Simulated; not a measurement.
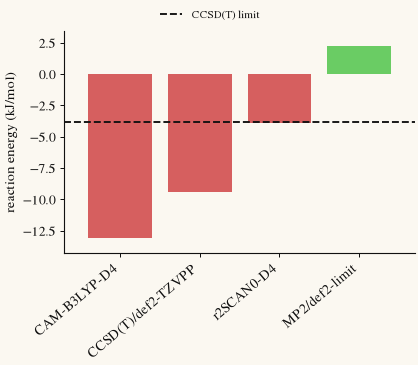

Electronic reaction energy of CH₇AsOSi (CO[AsH][SiH3]) + H₂ ([H][H]) → CH₅AsO (CO[AsH2]) + SiH₄ ([SiH4]) (SMILES in brackets) at several levels (functionals in def2-TZVPP unless a basis is named), isolated molecules at PBE0-D4 triple-zeta geometries, minima by their frequencies, no zero-point or thermal terms. The line is frozen-core CCSD(T) at the basis limit (MP2 extrapolated from triple and quadruple zeta, plus CCSD(T) less MP2 in a smaller set). The distance of CCSD(T)/def2-TZVPP to the limit includes basis error. The limit lies 5.5 kJ/mol from CCSD(T)/def2-TZVPP, so the line itself is uncertain by a part of that.

> Which level comes closest to the line (CCSD(T) limit), and which misses most?

Closest r2SCAN0-D4 (−3.9 kJ/mol), against −3.9 kJ/mol; farthest CAM-B3LYP-D4 (−13.1 kJ/mol).

> What range do the values span, the line included?

From −13.1 kJ/mol (CAM-B3LYP-D4) to 2.2 kJ/mol (MP2/def2-limit).

Note: no scalar relativity up to krypton; outer-core shells are correlated without core-valence functions, which makes the correlated values less sure; one conformer of each flexible molecule.
